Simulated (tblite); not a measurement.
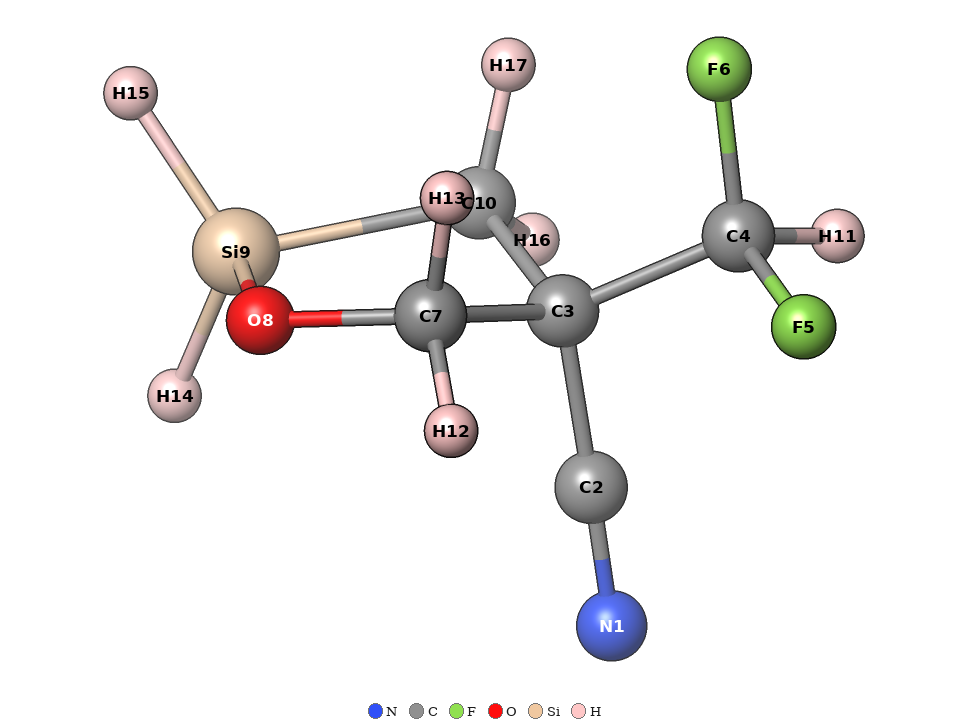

Depth is shown by fading: the farther an atom, the more it takes the colour of the background. The computed structure is the end point of a GFN2-xTB optimisation. A GFN2-xTB frequency run at this geometry shows a minimum.

> What is the conformation of the ring C3–C7–O8–Si9–C10?

It is an envelope, with C3 as the flap. The Cremer–Pople amplitude Q is 0.33 Å.

> Give the torsion angles round the ring, beginning with the bond from its second to its third atom.

−21°, 1°, 19°, −31°, 35°.
